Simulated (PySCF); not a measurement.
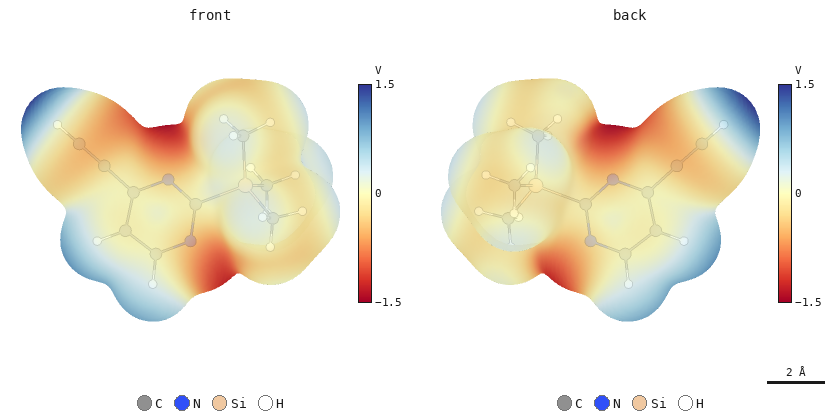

*C9H12N2Si (SMILES C#Cc1ccnc([Si](C)(C)C)n1). The electrostatic potential painted on the density surface at 0.001 e/bohr³, seen from the front and from behind; red is negative and blue positive.*

Geometry: GFN2-xTB.

The calculation used PBE0/6-31G*, SCF density, gas phase, non-relativistic (PySCF).

| atom | x (Å) | y (Å) | z (Å) |
| --- | --- | --- | --- |
| C | 4.4562 | 0.0108 | 1.6822 |
| C | 3.5172 | -0.2369 | 0.9767 |
| C | 2.4214 | -0.5421 | 0.1271 |
| C | 2.5926 | -1.3785 | -0.9805 |
| C | 1.4579 | -1.6145 | -1.7377 |
| N | 0.2840 | -1.0820 | -1.4427 |
| C | 0.2145 | -0.2916 | -0.3739 |
| Si | -1.4812 | 0.4626 | 0.0677 |
| C | -2.3871 | -0.7885 | 1.1888 |
| C | -1.1788 | 2.0971 | 0.9970 |
| C | -2.4505 | 0.7256 | -1.5508 |
| N | 1.2377 | -0.0082 | 0.4190 |
| H | 5.2739 | 0.2308 | 2.3023 |
| H | 3.5520 | -1.8080 | -1.2213 |
| H | 1.4852 | -2.2520 | -2.6143 |
| H | -2.5284 | -1.7384 | 0.6819 |
| H | -1.8260 | -0.9793 | 2.0987 |
| H | -3.3664 | -0.4180 | 1.4759 |
| H | -2.1036 | 2.5014 | 1.3971 |
| H | -0.4925 | 1.9478 | 1.8245 |
| H | -0.7444 | 2.8498 | 0.3457 |
| H | -1.9925 | 1.4923 | -2.1685 |
| H | -2.4788 | -0.1894 | -2.1338 |
| H | -3.4742 | 1.0291 | -1.3538 |

### Which sites attract a positive test charge, and which a negative one?

A positive charge is drawn to the negative regions and a negative charge to the positive ones. The most negative region (about −1.4 V) lies over N12, the most positive (about +1.4 V) over H13. N12 is a likely acceptor of a hydrogen bond.

### How polar is the molecule by this calculation?

Its dipole moment is 1.75 D.

Run time: the PBE0/6-31G* NMR shielding run behind this (24 atoms in its input) needed 62 s on one thread of Arm Neoverse V1, with a peak memory of 1 GiB. The host was shared with other jobs.
